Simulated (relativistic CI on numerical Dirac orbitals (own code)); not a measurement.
**Tm²⁺: relativistic CI calculation**

Tm²⁺. Computed at this level: Dirac-Coulomb-Breit CI, KLI orbitals optimised for each configuration, model QED (radiative potential, 1s self-energy scaled to tabulated hydrogen-like ionisation energies), valence Slater integrals scaled by 0.7, multiplet model of photoemission in the sudden approximation in a parametric crystal field (relativistic CI on numerical Dirac orbitals, in-house).

## The input
```
atom Tm  Z=69  charge=2  electrons=67
nucleus A=169  rms_radius_fm=5.2256
hamiltonian dirac-coulomb  breit=on  qed=on  c_scale=1
orbitals kli  potential=per-configuration
slater_scale 0.7
correlation none
mixing on
configurations
  [Xe] 4f13
  [Ar] 3d10 4s 4p6 4d10 4f13 5s2 5p6
end
photoemission 4s T=300 lorentz=2.1 gauss=0.7
crystal_field D3d B20=-750 B40=350 B43=-230 B60=-130 B63=50 B66=440
```

Hardware: 1 CPU thread, shared host.

The program writes its results to a structured record and prints no log; tables and figures of this report are taken from that record.

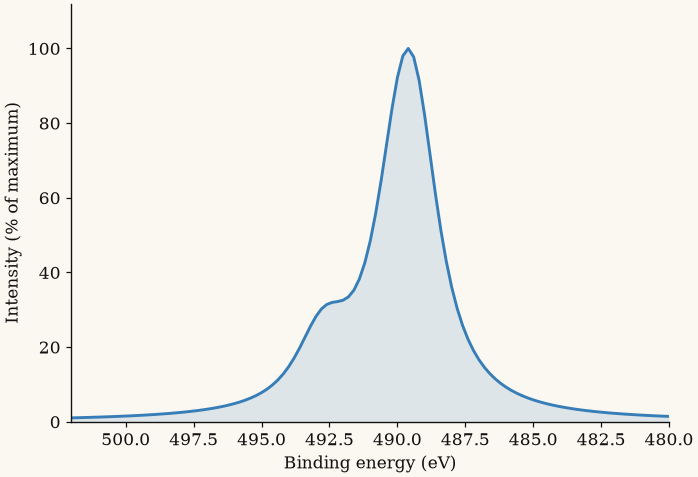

**Figure 1.** 4s photoemission of Tm III (Tm²⁺), [Xe] 4f¹³, in a field of D3d symmetry with B20 = −750, B40 = 350, B43 = −230, B60 = −130, B63 = 50, B66 = 440 cm⁻¹ (Wybourne parameters). Multiplet model: relativistic Dirac–Coulomb–Breit theory, one configuration a step, Slater integrals scaled by 0.7, 300 K, Voigt broadening (Lorentzian 2.1 eV, Gaussian 0.7 eV full widths), computed with a radial Dirac CI code. The main maxima lie at 489.6 eV (100), heights in % of the largest; the centroid is at 490.1 eV. The ground state has S = 0.50.

## Summary

| quantity | value |
| --- | --- |
| outcome | converged |

## Remarks

To bear in mind: free-ion energies without screening by ligands, so binding energies differ from solids by tens of eV; the exchange splitting of an s hole is too large without intra-shell correlation.
